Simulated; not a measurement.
Run report: InGaAsP, single-point calculation

- system: InGaAsP (4 atoms in the cell)
- method: DFT PBE, scalar-relativistic, plane waves, PAW, no spin polarisation

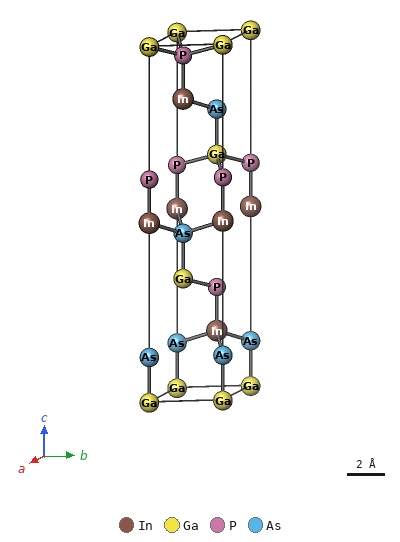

**Figure 1.** The input geometry (ball-and-stick view of the cell 3 times as large as that of the calculation, set on its symmetry axes, seen slightly off an axis). Near neighbours in the crystal (not all of them lie inside the picture): In has 3 As at 2.50 Å and 1 P at 2.44 Å; Ga has 1 As at 2.53 Å and 3 P at 2.47 Å; P has 3 Ga at 2.47 Å and 1 In at 2.44 Å; As has 1 Ga at 2.53 Å and 3 In at 2.50 Å.

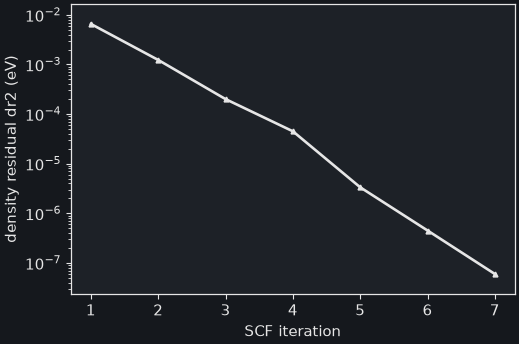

**Figure 2.** Convergence of the self-consistent field: density residual dr2 against the SCF iteration. The residual falls at every step.

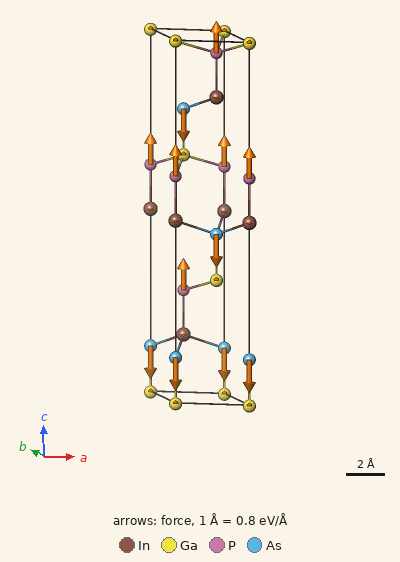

**Figure 3.** Forces on the atoms as orange arrows (ball-and-stick view of the cell 3 times as large as that of the calculation, set on its symmetry axes, seen slightly off an axis). The largest act on As4 (1.48 eV/Å); P3 (1.42 eV/Å). Atoms are counted from 1 in the order of the input and aren't labelled in the picture. The geometry is not a stationary point of this energy.

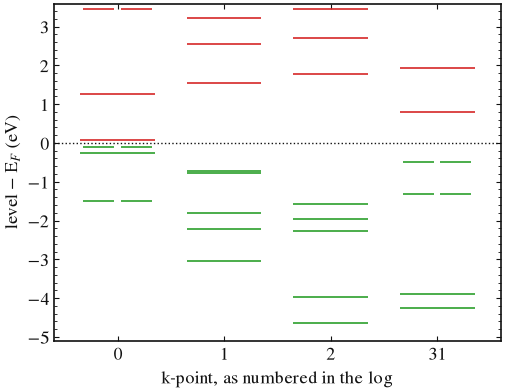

**Figure 4.** Kohn–Sham levels near the Fermi level (dotted) at the few k-points that the log prints; levels within 0.02 eV of each other stand side by side. Among these points the highest filled and lowest empty levels are 0.20 eV apart, which is the gap on the mesh.

The input that produced these results follows, with the program's output.

## Input
```yaml
crystal:
  lattice:
    - [2.0292762768, 1.1716032047, 6.6268082153]
    - [-2.0292762768, 1.1716032047, 6.6268082153]
    - [0.0, -2.3432064093, 6.6268082153]
  atoms:
    - { symbol: In, position: [0.49750896, 0.49750896, 0.49750896] }
    - { symbol: Ga, position: [0.0024443, 0.0024443, 0.0024443] }
    - { symbol: P, position: [0.37498022, 0.37498022, 0.37498022] }
    - { symbol: As, position: [0.87506653, 0.87506653, 0.87506653] }
basis:
  ecutwfc: 420
kpoints:
  mp_grid: { grid: [6, 6, 6] }
hamiltonian:
  xc: pbe
scf:
  occupations: { method: gaussian, width: 0.1 }
output:
  forces: true
  stress: true
  eigenvalues: true
```

Run as:
```bash
dft run input.yaml --threads 2 --pin off --max-ram 7168MiB --backend cpu --events-out ev --progress --plain --runs-dir out
```

## The program's output
```
basis.fft_grid_basis auto: the FFT boxes are laid along the combinations [[1, 0, -1], [0, 1, -1], [0, 0, 1]] of the cell's own vectors, 4.059, 4.059 and 7.029 Å long. The dense box has 30×30×48 points. Along the cell's own vectors, as sized, it would have 48×48×48, 2.56 times as many. Of the 6 symmetry operations that the crystal satisfies within crystal.symmetry.tolerance (time reversal apart; of a slab, those that keep its plane) the dense box along the cell's own vectors carries 6, and the one as laid loses 4 of those. basis.fft_grid_basis: typed keeps the cell's own vectors: state it where this run's energies or levels are differenced outside the engine with another run's, or held beside a run that keeps those vectors.
Engine: dft, x86_64-unknown-linux-gnu
Pseudopotentials: kind: paw
Pseudopotential: In, paw, valence charge 13, recommended cutoff 420 eV (normal), In.paw
Pseudopotential: Ga, paw, valence charge 13, recommended cutoff 420 eV (normal), Ga.paw
Pseudopotential: P, paw, valence charge 5, recommended cutoff 420 eV (normal), P.paw
Pseudopotential: As, paw, valence charge 15, recommended cutoff 420 eV (normal), As.paw
Functional definition: PBE
  parameter kappa = 0.804
  parameter beta = 0.06672455060314922
  exchange = pbe_x(kappa = kappa, mu = beta*pi^2/3)
  correlation = pbe_c(beta = beta)
Crystal: 4 atoms, lattice volume = 94.532 Å³
Basis set: ecut = 420 eV, 1853 PW (Γ), FFT grids on a1−a3, a2−a3, a3, exchange–correlation on 60×60×96 points (8 copies of the dense FFT grid, shifted against one another)
Bands: 28, of which v1, the nominal top of the filled ones, is band 23 counted from 1 (22 counted from 0)
Symmetry: 6 space group operations
Space group: R3m (ITA 160), of the structure as read, at distance tolerance 4.6e-5 Å
k-points: 32 of 216 (time reversal used)
Non-local potential: In, projectors of the file, l = 0: 2, l = 1: 2, l = 2: 2, l = 3: 2
Non-local potential: Ga, projectors of the file, l = 0: 2, l = 1: 2, l = 2: 3, l = 3: 1
Non-local potential: P, projectors of the file, l = 0: 2, l = 1: 2, l = 2: 2
Non-local potential: As, projectors of the file, l = 0: 2, l = 1: 2, l = 2: 3, l = 3: 1
PAW form: soft (Blöchl's): semilocal exchange-correlation on the pseudo side does not see the compensation charge
PAW one-centre angular grid: In, 590 points (default); XC on 64 Gauss nodes
PAW one-centre angular grid: Ga, 590 points (default); XC on 64 Gauss nodes
PAW one-centre angular grid: P, 110 points (default); XC on 64 Gauss nodes
PAW one-centre angular grid: As, 590 points (default); XC on 64 Gauss nodes
Initial density: superposition of atomic densities (neutral atoms: chi_scale 0, normalization atom), corrected by the library's trained network
Initial wavefunctions: pseudopotential atomic-orbital guess
Functional: x = pbe(κ = 0.804, μ = 0.2195149727645171), c = pbe(β = 0.06672455060314922)
SCF iter   1: F=—  HF=-14993.443477 eV  |F-HF|=—  |Δ(HF+E_count)|=         —  Δρ=1.60e-3  dr2=6.54e-3  ethr=1.77e-3  ⟨swp⟩=6.2  Hψ=4187  notcnv=0
preconditioner: auto → Resta (q_TF=auto, 2.420 Å⁻¹)  ε∞=3.7  [insulator: Δε(μ)=0.233 eV  Ē_g=13.995 eV  σ=0.100 eV  W_gap=0.89  n_scr=28 (ndim 8)  ℏωp=22.9 eV  f_vac=0.048  D(μ)=0.04/eV (n_scr^D=0)  ε∞_Penn≈3.7]
SCF iter   2: F=—  HF=-14993.440254 eV  |F-HF|=—  |Δ(HF+E_count)|=   3.22e-3  Δρ=7.91e-4  dr2=1.23e-3  ethr=1.42e-5  ⟨swp⟩=2.1  Hψ=1738  notcnv=0
SCF iter   3: F=—  HF=-14993.440091 eV  |F-HF|=—  |Δ(HF+E_count)|=   1.63e-4  Δρ=4.03e-4  dr2=2.00e-4  ethr=2.66e-6  ⟨swp⟩=2.0  Hψ=1444  notcnv=0
SCF iter   4: F=—  HF=-14993.440016 eV  |F-HF|=—  |Δ(HF+E_count)|=   7.54e-5  Δρ=1.60e-4  dr2=4.49e-5  ethr=4.36e-7  ⟨swp⟩=2.0  Hψ=1435  notcnv=0
SCF iter   5: F=—  HF=-14993.440043 eV  |F-HF|=—  |Δ(HF+E_count)|=   2.71e-5  Δρ=5.01e-5  dr2=3.34e-6  ethr=9.77e-8  ⟨swp⟩=3.0  Hψ=1611  notcnv=0
SCF iter   6: F=—  HF=-14993.440046 eV  |F-HF|=—  |Δ(HF+E_count)|=   3.59e-6  Δρ=2.05e-5  dr2=4.50e-7  ethr=7.25e-9  ⟨swp⟩=2.0  Hψ=1617  notcnv=0
SCF iter   7: F=-14993.440047 eV  HF=-14993.440047 eV  |F-HF|=5.42e-8  |Δ(HF+E_count)|=   5.54e-7  Δρ=8.01e-6  dr2=5.98e-8  ethr=2.17e-10  ⟨swp⟩=9.9  Hψ=4579  notcnv=0
SCF 1 converged in 7 iterations: F = -14993.440047 eV  dr2 = 5.98e-8
  greatest PAW one-centre occupation: 0.999 electrons in one spin orbital (limit 2), on the As atom at site 3 (counted from 0), in its partial waves of l = 2
SCF converged after 7 iterations
Free energy (F): -14993.440047 eV
Harris-Foulkes:  -14993.440047 eV  (|F-HF|=5.42e-8)
Internal energy: -14993.439755 eV  (E = F + TS)
E sigma→0 (E₀):  -14993.439901 eV
Entropy (-TS):   -0.000292 eV (-0.073 meV/atom)
Fermi energy:    7.977442 eV
--- Per-component energies (eV) ---
  E_band       = -363.604339
  E_kinetic    = 534.422612
  E_local      = -5650.062996  (includes V_loc(G=0)·N_el)
  E_nonlocal   = 155.897592
  E_hartree    = 2693.490760
  E_xc         = -425.571335
  E_vxc        = -298.046749  (∫ρ·V_xc dr)
  E_paw        = -8549.946111  (= ΣΔE_a)
  E_vpaw       = -492.796558  (= ΣTr[D̂ρ^β])
  E_aug_tail   = -0.000075  (compensation charges beyond the density's cutoff)
  E_ewald      = -3751.670201
  E_smearing   = -0.000292  (= −TS)
  E_closure    = -0.000000  (closes the sum)
  Σ components = -14993.440047   (vs F -14993.440047, Δ=0.00e0)
--- Forces (eV/Å), atoms counted from 1 ---
  atom   1  In    -0.00000000     0.00000000     0.10804114
  atom   2  Ga    -0.00000000    -0.00000000    -0.16676033
  atom   3  P     -0.00000000    -0.00000000    -1.42307374
  atom   4  As     0.00000000     0.00000000     1.48177673
  max |Σ_I F_I| component: 1.62e-5 eV/Å
--- Stress (GPa, compression-positive) ---
        5.183041       0.000000       0.000000
        0.000000       5.183041       0.000000
        0.000000       0.000000       5.367664
  P = ⅓ Tr σ = 5.2446 GPa (52.446 kbar)
--- Band table (eV; the first three rows and the last of 32) ---
  k-point 0: bands = ["-27.1273", "-27.1246", "-27.1246", "-27.1113", "-27.1113", "-7.0694", "-7.0250", "-7.0250", "-6.9726", "-6.9726", "-6.7847", "-6.6469", "-6.6469", "-6.4836", "-6.4836", "-4.5275", "-2.6783", "1.4694", "6.4843", "6.4843", "7.7097", "7.8641", "7.8641", "8.0613", "9.2432", "11.4181", "11.4181", "11.6174"]
  k-point 1: bands = ["-27.1272", "-27.1247", "-27.1246", "-27.1113", "-27.1111", "-7.0706", "-7.0313", "-7.0194", "-6.9751", "-6.9712", "-6.7869", "-6.6664", "-6.6282", "-6.4944", "-6.4821", "-4.2196", "-2.4945", "1.6313", "4.9322", "5.7474", "6.1794", "7.2025", "7.2640", "9.5328", "10.5232", "11.1874", "12.0691", "12.2366"]
  k-point 2: bands = ["-27.1270", "-27.1249", "-27.1245", "-27.1113", "-27.1106", "-7.0793", "-7.0391", "-7.0097", "-6.9795", "-6.9667", "-6.8235", "-6.6650", "-6.5964", "-6.5132", "-6.4728", "-3.3974", "-2.1412", "1.6715", "3.3479", "4.0159", "5.7132", "6.0131", "6.4054", "9.7661", "10.6743", "11.4281", "13.1765", "13.3090"]
  k-point 31: bands = ["-27.1273", "-27.1246", "-27.1246", "-27.1113", "-27.1113", "-7.0623", "-7.0240", "-7.0240", "-6.9718", "-6.9718", "-6.7992", "-6.6485", "-6.6485", "-6.4840", "-6.4840", "-4.0262", "-3.5650", "3.7143", "4.0897", "6.6667", "6.6667", "7.4934", "7.4934", "8.7854", "9.8970", "11.9014", "11.9014", "12.8097"]
```

## Summary

| quantity | value |
| --- | --- |
| outcome | converged |
| space group (tolerance 0.01 Å) | R3m (160) |
| electrons treated | 46 |
| free energy | −14993.4400 eV |
| Fermi energy | 7.977 eV |
| gap on the k-point mesh | 0.20 eV |
| pressure | 5.24 GPa |
| largest force (length of the vector) | 1.482 eV/Å |
| hardware | 2 threads of Intel Xeon (Sapphire Rapids), 64 GiB of memory available, shared host |
| wall time | 2.8 s (CPU time 5.5 s) |
| peak memory | 0.46 GiB |

## Remarks

The cell is under a pressure of 5.2 GPa at this level, so it is not at its equilibrium volume.
